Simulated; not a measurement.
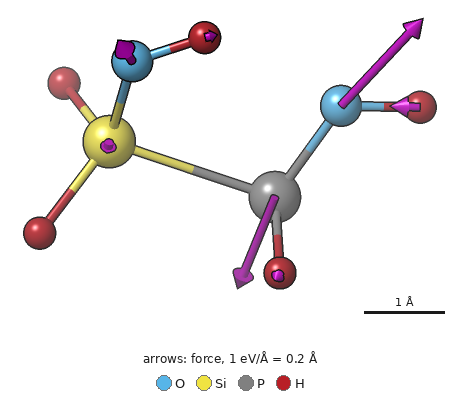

Starting geometry of SiPH5O2 (coarse preliminary run) with the computed forces as purple arrows. A ball-and-stick model, seen from a free direction.

The start comes from a force field.

Theory: RKS PBE-D4/def2-SVP.

Input
```yaml
crystal:
  periodic: [false, false, false]
  atoms:
    - {symbol: O, position_ang: [-1.010800, 0.768100, -1.080000]}
    - {symbol: Si, position_ang: [0.460100, 1.062100, -0.477500]}
    - {symbol: P, position_ang: [0.718600, -0.749600, 0.795000]}
    - {symbol: O, position_ang: [-0.728700, -1.158400, 1.046100]}
    - {symbol: H, position_ang: [-1.535700, 0.125600, -0.600700]}
    - {symbol: H, position_ang: [0.466500, 2.305300, 0.355000]}
    - {symbol: H, position_ang: [1.500700, 1.108100, -1.554900]}
    - {symbol: H, position_ang: [1.084200, -1.629800, -0.254600]}
    - {symbol: H, position_ang: [-0.866400, -1.877700, 1.754600]}
basis:
  gaussian: {orbitals: def2-SVP}
hamiltonian: {xc: pbe, dispersion: d4}
relax: {f_tol: 0.03, max_steps: 200}
```

Launched with:
```bash
dft run in.yaml --threads 2 --pin off --events-out ev --progress --plain --max-ram 4352MiB
```

What follows when this structure is relaxed?

Answer. It isn't relaxed: the largest force vector, on O4, is 7.99 eV/Å. The final displacements have little in common with the starting forces (cosine between the two patterns 0.29). The energy falls by 22.1 kcal/mol in 11 accepted moves (14 points after the start). Largest force component: 7.4 eV/Å at the start, 0.0068 eV/Å at the end. The line search rejected the trial steps at points 5, 8, 13 of the run, counted from 0. H9 moves most after the best rigid fit: 0.50 Å. By element the largest moves are H 0.50 Å, O 0.29 Å, P 0.19 Å, Si 0.05 Å. Some distances before and after: P3–O4 1.525 → 1.735 Å, Si2–P3 2.229 → 2.320 Å, O1–Si2 1.616 → 1.677 Å, O4–H9 1.019 → 0.976 Å. Bond angles that change, for instance: Si2–P3–O4 101.6° → 91.3°, Si2–O1–H5 115.7° → 107.0°, P3–O4–H9 115.6° → 107.3°. Among other motions, groups turn about P3–O4 by about 45°.

Time and hardware: the run behind this (9 atoms in its input) needed 25 s on 2 threads of Arm Neoverse V1. The host was shared, and the program was a development build.
